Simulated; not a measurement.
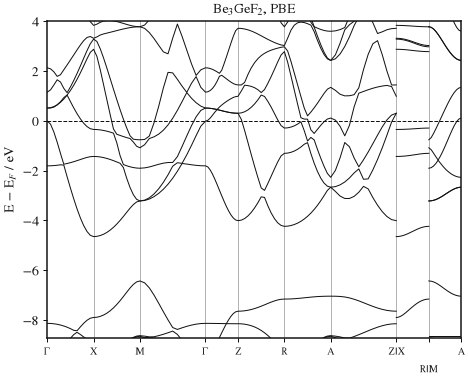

Band structure of Be$_{3}$GeF$_{2}$, space group P4/mmm, 6 atoms in the cell. Computed with an electronic-structure code: DFT PBE, scalar-relativistic, plane waves, PAW, no spin polarisation, 10×10×8 k mesh, Gaussian smearing of 0.1 eV. Energies are counted from the Fermi level.

A metal: 4 bands cross the Fermi level along this path. At A the nearest levels lie 2.27 eV below and 0.11 eV above the Fermi level.

The structure is an invented one, so it need not be a known or stable phase.

The PBE single point behind this (6 atoms in its input) took 63 s on one thread of Arm Neoverse V2, with a peak memory of 0.48 GiB. The host was shared, and the program was a development build.
